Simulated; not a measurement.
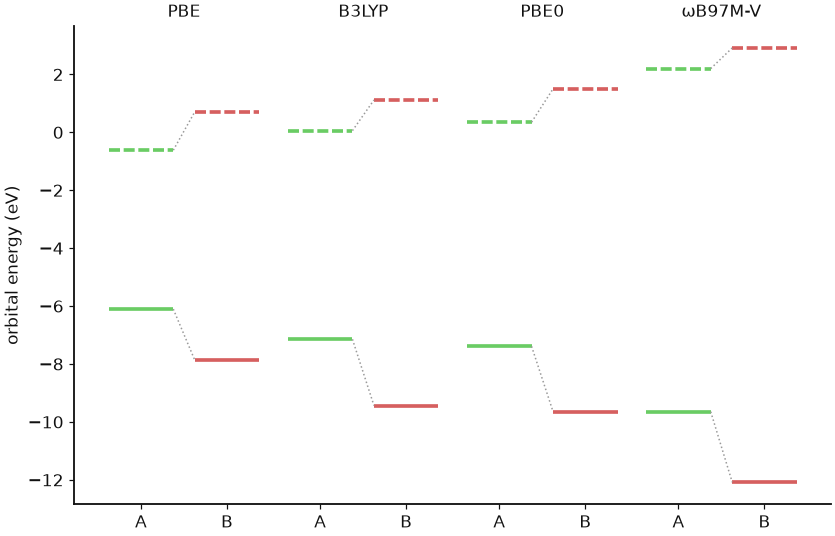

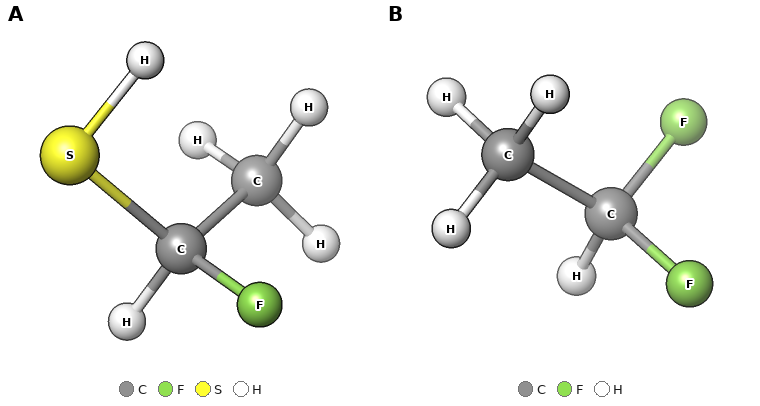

One change: A, C₂H₅FS (SMILES C[C@@H](F)S), becomes B, C₂H₄F₂ (SMILES CC(F)F). SH on C is replaced by F. HOMO (solid) and LUMO (dashed) computed in def2-TZVPP at PBE0-D4/def2-TZVP geometries, both minima by their frequencies, gas phase. Empty levels above zero depend strongly on the basis.

What does the change do to HOMO and LUMO?

Answer. PBE: the HOMO falls by 1.77 eV, the LUMO rises by 1.33 eV, and the separation goes from 5.49 to 8.58 eV. B3LYP: the HOMO falls by 2.29 eV, the LUMO rises by 1.06 eV, and the separation goes from 7.20 to 10.55 eV. PBE0: the HOMO falls by 2.26 eV, the LUMO rises by 1.15 eV, and the separation goes from 7.74 to 11.15 eV. ωB97M-V: the HOMO falls by 2.43 eV, the LUMO rises by 0.71 eV, and the separation goes from 11.85 to 15.00 eV.

Do the functionals agree on the effect?

Answer. They agree on the direction for both levels; the HOMO shift lies between −2.43 and −1.77 eV and the LUMO shift between 0.71 and 1.33 eV, while the separations themselves differ by up to 6.4 eV between functionals.
